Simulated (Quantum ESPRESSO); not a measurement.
# ZrO2, fluorite type, strained in the (001) plane: a series in biaxial strain in the plane, part 2 of 7

Wanted: a table for ZrO2, fluorite type, strained in the (001) plane against biaxial strain in the plane, and what can be fitted to it.

Quantum ESPRESSO 7.5; plane-wave DFT, PBE, GBRV ultrasoft pseudopotentials.

So far. Step 2 (Relaxing cell and ions of the reference):  The last row is no step: it is a fresh SCF in the final cell with a new plane-wave basis, +0 meV from the row before.

### Step 3. Variable-cell relaxation, -4 %

What the set-up leaves free in this member is relaxed.

Contents of m0.relax.in:

```
&control
  prefix = 'm0.relax'
  outdir = './out'
  pseudo_dir = './pseudo'
  nstep = 40
  forc_conv_thr = 0.001
  calculation = 'vc-relax'
/
&system
  ibrav = 0
  nat = 6
  ntyp = 2
  ecutwfc = 50
  ecutrho = 250
  occupations = 'fixed'
/
&electrons
  conv_thr = 1e-10
  mixing_beta = 0.6
  electron_maxstep = 120
/
&ions
/
&cell
  cell_dofree = 'z'
  press_conv_thr = 0.3
/
ATOMIC_SPECIES
  Zr  91.2240  zr_pbe_v1.uspp.F.UPF
  O   15.9990  o_pbe_v1.2.uspp.F.UPF
CELL_PARAMETERS angstrom
  3.47232346464000 0.00000000000000 0.00000000000000
  0.00000000000000 3.47232346464000 0.00000000000000
  0.00000000000000 0.00000000000000 5.11520831100000
ATOMIC_POSITIONS crystal
  Zr  0.000000000000 0.000000000000 0.000000000000
  O   0.500000000000 0.000000000000 0.250000000000
  O   0.000000000000 0.500000000000 0.250000000000
  Zr  0.500000000000 0.500000000000 0.500000000000
  O   0.500000000000 0.000000000000 0.750000000000
  O   0.000000000000 0.500000000000 0.750000000000
K_POINTS automatic
  6 6 6 0 0 0
```

Started as:

```console
> OMP_NUM_THREADS=1 mpirun -n 4 pw.x -nk 4 -in m0.relax.in > m0.relax.out
```

What it wrote:

```text
[banner, memory and clock lines left out]
Program PWSCF v.7.5 starts
[citation notice left out]

[...]
Message from routine setup:
[...]
bravais-lattice index     =            0
     lattice parameter (alat)  =       6.5617  a.u.
     unit-cell volume          =     416.1983 (a.u.)^3
     number of atoms/cell      =            6
     number of atomic types    =            2
     number of electrons       =        48.00
     number of Kohn-Sham states=           24
     kinetic-energy cutoff     =      50.0000  Ry
     charge density cutoff     =     250.0000  Ry
     scf convergence threshold =      1.0E-10
     mixing beta               =       0.6000
     number of iterations used =            8  plain     mixing
     energy convergence thresh.=      1.0E-04
     force convergence thresh. =      1.0E-03
     press convergence thresh. =      3.0E-01
     Exchange-correlation= SLA  PW   PBE  PBE
                           (   1   4   3   4   0   0   0)
     nstep                     =           40

[...]
PseudoPot. # 1 for Zr read from file:
     ./pseudo/zr_pbe_v1.uspp.F.UPF
     Pseudo is Ultrasoft + core correction, Zval = 12.0
     Generated by new atomic code, or converted to UPF format
     Using radial grid of  887 points,  6 beta functions with:
                l(1) =   0
                l(2) =   0
                l(3) =   1
                l(4) =   1
                l(5) =   2
                l(6) =   2
     Q(r) pseudized with  6 coefficients,  rinner =    1.200   1.200   1.200
                                                       1.200   1.200

     PseudoPot. # 2 for O  read from file:
     ./pseudo/o_pbe_v1.2.uspp.F.UPF
     Pseudo is Ultrasoft + core correction, Zval =  6.0
     Generated by new atomic code, or converted to UPF format
     Using radial grid of  737 points,  5 beta functions with:
                l(1) =   0
                l(2) =   0
                l(3) =   1
                l(4) =   1
                l(5) =   2
     Q(r) pseudized with  8 coefficients,  rinner =    0.900   0.900   0.900
                                                       0.900   0.900

     atomic species   valence    mass     pseudopotential
     Zr               12.00    91.22400     Zr( 1.00)
     O                 6.00    15.99900     O ( 1.00)

     16 Sym. Ops., with inversion, found

[...]
number of k points=    40
[...]
Dense  grid:    27845 G-vectors     FFT dimensions: (  36,  36,  50)

     Smooth grid:    19843 G-vectors     FFT dimensions: (  30,  30,  45)

     Check: negative core charge=   -0.000005

     Initial potential from superposition of free atoms

     starting charge      47.9957, renormalised to      48.0000

     negative rho (up, down):  1.165E-01 0.000E+00
     Starting wfcs are   42 randomized atomic wfcs

     per-process dynamical memory:    40.4 Mb

     Self-consistent Calculation

     iteration #  1     ecut=    50.00 Ry     beta= 0.60
     Davidson diagonalization with overlap
     ethr =  1.00E-02,  avg # of iterations =  1.9

     negative rho (up, down):  1.207E-01 0.000E+00

     total energy              =    -327.40047587 Ry
     estimated scf accuracy    <       2.25943755 Ry

     iteration #  2     ecut=    50.00 Ry     beta= 0.60
[...]
negative rho (up, down):  1.226E-01 0.000E+00

[...]
total energy              =    -328.05624544 Ry
     estimated scf accuracy    <       1.70998501 Ry

     iteration #  3     ecut=    50.00 Ry     beta= 0.60
[...]
negative rho (up, down):  1.239E-01 0.000E+00

[...]
total energy              =    -328.34496070 Ry
     estimated scf accuracy    <       0.02407461 Ry

     iteration #  4     ecut=    50.00 Ry     beta= 0.60
[...]
negative rho (up, down):  1.243E-01 0.000E+00

[...]
total energy              =    -328.37161155 Ry
     estimated scf accuracy    <       0.07403280 Ry

     iteration #  5     ecut=    50.00 Ry     beta= 0.60
[...]
negative rho (up, down):  1.257E-01 0.000E+00

[...]
total energy              =    -328.36423955 Ry
     estimated scf accuracy    <       0.02110973 Ry

     iteration #  6     ecut=    50.00 Ry     beta= 0.60
[...]
negative rho (up, down):  1.251E-01 0.000E+00

[...]
total energy              =    -328.37106475 Ry
     estimated scf accuracy    <       0.00220289 Ry

[...]
iteration # 17     ecut=    50.00 Ry     beta= 0.60
[...]
negative rho (up, down):  1.251E-01 0.000E+00

[...]
total energy              =    -328.37178045 Ry
     estimated scf accuracy    <          3.7E-09 Ry

     iteration # 18     ecut=    50.00 Ry     beta= 0.60
[...]
negative rho (up, down):  1.251E-01 0.000E+00

[...]
total energy              =    -328.37178045 Ry
     estimated scf accuracy    <          3.2E-09 Ry

     iteration # 19     ecut=    50.00 Ry     beta= 0.60
[...]
negative rho (up, down):  1.251E-01 0.000E+00

[...]
total energy              =    -328.37178045 Ry
     estimated scf accuracy    <          2.3E-10 Ry

     iteration # 20     ecut=    50.00 Ry     beta= 0.60
[...]
negative rho (up, down):  1.251E-01 0.000E+00

[...]
End of self-consistent calculation

          k = 0.0000 0.0000 0.0000 (  2517 PWs)   bands (ev):

   -34.4092 -34.3259 -13.2394 -12.4476 -12.4476 -12.2369 -12.2369 -12.2279
    -5.1113  -3.5104  -2.6572  -2.2722   7.1079   7.7460   7.7460   7.7945
    10.1270  10.1270  11.9179  11.9179  12.4771  13.0147  13.0147  13.0879

          k = 0.0000 0.0000 0.1131 (  2498 PWs)   bands (ev):

   -34.4037 -34.3315 -13.1825 -12.4337 -12.4337 -12.3101 -12.2513 -12.2513
    -4.9493  -3.4417  -2.8344  -2.3743   7.3816   7.8444   7.8444   8.0786
     9.8006   9.8006  11.8737  12.1959  12.1959  12.5556  13.0301  13.0301

[...]
highest occupied level (ev):    13.5549

!    total energy              =    -328.37178045 Ry
     estimated scf accuracy    <          7.4E-11 Ry

     The total energy is the sum of the following terms:
     one-electron contribution =     -38.72519070 Ry
     hartree contribution      =      52.26738253 Ry
[...]
Final enthalpy           =    -328.3740812292 Ry

     File ./out/m0.relax.bfgs deleted, as requested
Begin final coordinates
     new unit-cell volume =    423.04237 a.u.^3 (    62.68841 Ang^3 )
     density =      6.52800 g/cm^3

CELL_PARAMETERS (angstrom)
   3.472323465   0.000000000   0.000000000
   0.000000000   3.472323465   0.000000000
   0.000000000   0.000000000   5.199324392

ATOMIC_POSITIONS (crystal)
Zr               0.0000000000        0.0000000000        0.0000000000
O                0.5000000000        0.0000000000        0.2500000001
O                0.0000000000        0.5000000000        0.2500000001
Zr               0.5000000000        0.5000000000        0.5000000000
O                0.5000000000        0.0000000000        0.7499999999
O                0.0000000000        0.5000000000        0.7499999999
End final coordinates

[...]
Final scf calculation at the relaxed structure.
     The G-vectors are recalculated for the final unit cell
     Results may differ from those at the preceding step.

     G-vector sticks info

     bravais-lattice index     =            0
     lattice parameter (alat)  =       6.5617  a.u.
     unit-cell volume          =     423.0424 (a.u.)^3
     number of atoms/cell      =            6
     number of atomic types    =            2
     number of electrons       =        48.00
     number of Kohn-Sham states=           24
     kinetic-energy cutoff     =      50.0000  Ry
     charge density cutoff     =     250.0000  Ry
     scf convergence threshold =      1.0E-12
     mixing beta               =       0.6000
     number of iterations used =            8  plain     mixing
     press convergence thresh. =      3.0E-01
     Exchange-correlation= SLA  PW   PBE  PBE
                           (   1   4   3   4   0   0   0)

     celldm(1)=   6.561740  celldm(2)=   0.000000  celldm(3)=   0.000000
     celldm(4)=   0.000000  celldm(5)=   0.000000  celldm(6)=   0.000000

     crystal axes: (cart. coord. in units of alat)
               a(1) = (   1.000000   0.000000   0.000000 )
               a(2) = (   0.000000   1.000000   0.000000 )
               a(3) = (   0.000000   0.000000   1.497362 )

     reciprocal axes: (cart. coord. in units 2 pi/alat)
               b(1) = (  1.000000  0.000000  0.000000 )
               b(2) = (  0.000000  1.000000  0.000000 )
               b(3) = (  0.000000  0.000000  0.667841 )

     PseudoPot. # 1 for Zr read from file:
     ./pseudo/zr_pbe_v1.uspp.F.UPF
     Pseudo is Ultrasoft + core correction, Zval = 12.0
     Generated by new atomic code, or converted to UPF format
     Using radial grid of  887 points,  6 beta functions with:
                l(1) =   0
                l(2) =   0
                l(3) =   1
                l(4) =   1
                l(5) =   2
                l(6) =   2
     Q(r) pseudized with  6 coefficients,  rinner =    1.200   1.200   1.200
                                                       1.200   1.200

     PseudoPot. # 2 for O  read from file:
     ./pseudo/o_pbe_v1.2.uspp.F.UPF
     Pseudo is Ultrasoft + core correction, Zval =  6.0
     Generated by new atomic code, or converted to UPF format
     Using radial grid of  737 points,  5 beta functions with:
                l(1) =   0
                l(2) =   0
                l(3) =   1
                l(4) =   1
                l(5) =   2
     Q(r) pseudized with  8 coefficients,  rinner =    0.900   0.900   0.900
                                                       0.900   0.900

     atomic species   valence    mass     pseudopotential
     Zr               12.00    91.22400     Zr( 1.00)
     O                 6.00    15.99900     O ( 1.00)

     16 Sym. Ops., with inversion, found

   Cartesian axes

     site n.     atom                  positions (alat units)
         1        Zr     tau(   1) = (   0.0000000   0.0000000   0.0000000  )
         2        O      tau(   2) = (   0.5000000   0.0000000   0.3743404  )
         3        O      tau(   3) = (   0.0000000   0.5000000   0.3743404  )
         4        Zr     tau(   4) = (   0.5000000   0.5000000   0.7486809  )
         5        O      tau(   5) = (   0.5000000   0.0000000   1.1230213  )
         6        O      tau(   6) = (   0.0000000   0.5000000   1.1230213  )

     number of k points=    40
                       cart. coord. in units 2pi/alat
        k(    1) = (   0.0000000   0.0000000   0.0000000), wk =   0.0092593
        k(    2) = (   0.0000000   0.0000000   0.1113069), wk =   0.0185185
[...]
k(   40) = (  -0.5000000  -0.5000000  -0.3339206), wk =   0.0092593

     Dense  grid:    28301 G-vectors     FFT dimensions: (  36,  36,  50)

     Smooth grid:    20229 G-vectors     FFT dimensions: (  30,  30,  45)

     Check: negative core charge=   -0.000005

     Initial potential from superposition of free atoms

     starting charge      47.9957, renormalised to      48.0000

     negative rho (up, down):  1.171E-01 0.000E+00
     Starting wfcs are   42 randomized atomic wfcs

     per-process dynamical memory:    40.8 Mb

     Self-consistent Calculation

     iteration #  1     ecut=    50.00 Ry     beta= 0.60
     Davidson diagonalization with overlap
     ethr =  1.00E-06,  avg # of iterations =  6.0

     negative rho (up, down):  1.212E-01 0.000E+00

     total energy              =    -327.42987607 Ry
     estimated scf accuracy    <       2.23258359 Ry

[...]
iteration # 28     ecut=    50.00 Ry     beta= 0.60
[...]
negative rho (up, down):  1.256E-01 0.000E+00

[...]
End of self-consistent calculation

          k = 0.0000 0.0000 0.0000 (  2543 PWs)   bands (ev):

   -34.7670 -34.6931 -13.5261 -12.7836 -12.7836 -12.5956 -12.5956 -12.5801
    -5.3108  -3.6525  -2.9978  -2.5141   6.9429   7.5773   7.5773   7.6357
     9.8773   9.8773  11.7305  11.7305  12.0843  12.7138  12.8212  12.8212

          k = 0.0000 0.0000 0.1113 (  2550 PWs)   bands (ev):

   -34.7621 -34.6981 -13.4721 -12.7712 -12.7712 -12.6559 -12.6084 -12.6084
    -5.1587  -3.5886  -3.1643  -2.6067   7.2033   7.6738   7.6738   7.9043
     9.5708   9.5708  11.5052  11.9908  11.9908  12.1968  12.8316  12.8316

[...]
highest occupied level (ev):    13.3522

!    total energy              =    -328.37421725 Ry
     estimated scf accuracy    <          7.1E-14 Ry

     The total energy is the sum of the following terms:
     one-electron contribution =     -40.76004313 Ry
     hartree contribution      =      52.75423659 Ry
     xc contribution           =     -65.44859317 Ry
     ewald contribution        =    -274.91981754 Ry

     convergence has been achieved in  28 iterations

     negative rho (up, down):  1.256E-01 0.000E+00

     Forces acting on atoms (cartesian axes, Ry/au):

     atom    1 type  1   force =     0.00000000    0.00000000    0.00000000
     atom    2 type  2   force =     0.00000000    0.00000000   -0.00000000
     atom    3 type  2   force =     0.00000000    0.00000000   -0.00000000
     atom    4 type  1   force =     0.00000000    0.00000000    0.00000000
     atom    5 type  2   force =     0.00000000    0.00000000    0.00000000
     atom    6 type  2   force =     0.00000000    0.00000000    0.00000000

     Total force =     0.000000     Total SCF correction =     0.000000
     SCF correction compared to forces is large: reduce conv_thr to get better values

     Computing stress (Cartesian axis) and pressure

     negative rho (up, down):  1.256E-01 0.000E+00
          total   stress  (Ry/bohr**3)                   (kbar)     P=      178.75
   0.00182332   0.00000000   0.00000000          268.22        0.00        0.00
   0.00000000   0.00182332   0.00000000            0.00      268.22        0.00
   0.00000000   0.00000000  -0.00000121            0.00        0.00       -0.18

[...]
```

It took 40 s on 4 MPI ranks of AMD EPYC 9R14 (Zen 4), shared host; peak memory 0.41 GiB; 2.7 min of CPU time.

Step by step:

| step | energy less that of the first step (eV) | largest force (eV/Å) | volume (Å³) |
| --- | --- | --- | --- |
| 1 | 0.0000 | 0.0000 | 61.67 |
| 2 | -0.0313 | 0.0000 | 62.72 |
| 3 | -0.0313 | 0.0000 | 62.69 |
| 4 | -0.0332 | 0.0000 | 62.69 |

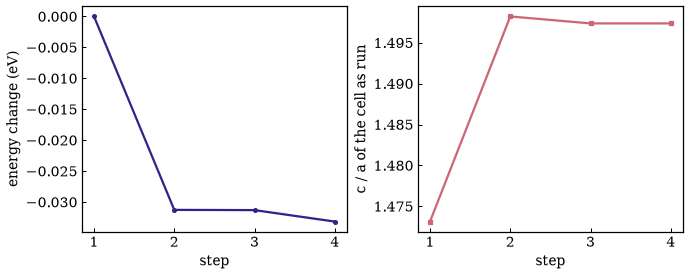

Energy and cell shape along the relaxation.

| conventional cell, symmetrised | before | after | change |
| --- | --- | --- | --- |
| a (Å) | 3.472 | 3.472 | +0.0 % |
| b (Å) | 3.472 | 3.472 | +0.0 % |
| c (Å) | 5.115 | 5.199 | +1.6 % |
| volume (Å³/atom) | 10.28 | 10.45 | +1.6 % |

The relaxed structure:

```xyz
6
Lattice="3.4723 0.0000 0.0000 0.0000 3.4723 0.0000 0.0000 0.0000 5.1993" Properties=species:S:1:pos:R:3 pbc="T T T"
Zr    0.0000    0.0000    0.0000
O     1.7362    0.0000    1.2998
O     0.0000    1.7362    1.2998
Zr    1.7362    1.7362    2.5997
O     1.7362    0.0000    3.8995
O     0.0000    1.7362    3.8995
```

 The last row is no step: it is a fresh SCF in the final cell with a new plane-wave basis, -2 meV from the row before.

This step gave:

```
free energy                    : -4467.7588 eV
valence top, on the run's zero : 13.35 eV
```

[end of part 2 of 7]

[Logs are printed without paths, hosts, clocks, repeated set-up lines and the standing remarks that a program may print on its own settings, such as how far it seeks lower states.]

[Hosts, paths, dates, database ids (printed as entryN), source tags and the programs' standing remarks are cut or masked in the printed files.]

[Maps of the electrostatic potential energy from the unnamed code leave out the sawtooth potential of an applied field or a dipole correction, so their vacuum need not be flat; planar profiles and work functions include it.]
